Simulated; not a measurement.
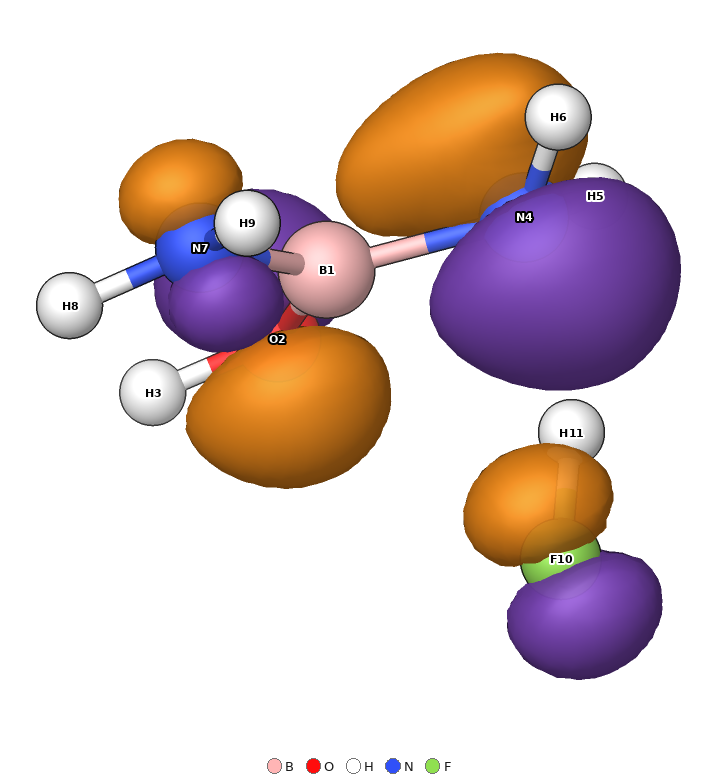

Figure 1: BH₅N₂O···HF. The HOMO−1 at ±0.15 Å⁻³ᐟ² (orange and purple are the two phases), seen from one side.

These are results of RKS PBE-D4/def2-SVP, not measurements.

```xyz
11

B    -0.1597   -0.2939    0.0812
O    -0.1215   -0.9961    1.2689
H    -1.0036   -1.2058    1.6160
N     1.1264    0.2485   -0.3585
H     1.9507   -0.1852    0.0660
H     1.2715    0.4037   -1.3583
N    -1.3320   -0.0865   -0.6974
H    -2.2637   -0.2872   -0.3372
H    -1.3537    0.5990   -1.4518
F     0.3259    2.4230    0.8852
H     0.7733    1.7028    0.4141
```

Describe this orbital and give its energy.

By Hirshfeld shares it lies mainly on N4 (about 35 %), O2 (about 25 %), F10 (about 15 %) and B1 (about 5 %); largely a combination of lone pairs on N4, O2 and F10. Its energy is −6.62 eV.

Time and hardware: the PBE-D4/def2-SVP relaxation behind this (11 atoms in its input) took 18 s on 2 threads of Arm Neoverse V2, with a peak memory of 0.15 GiB. The host was shared, and the program was a development build.
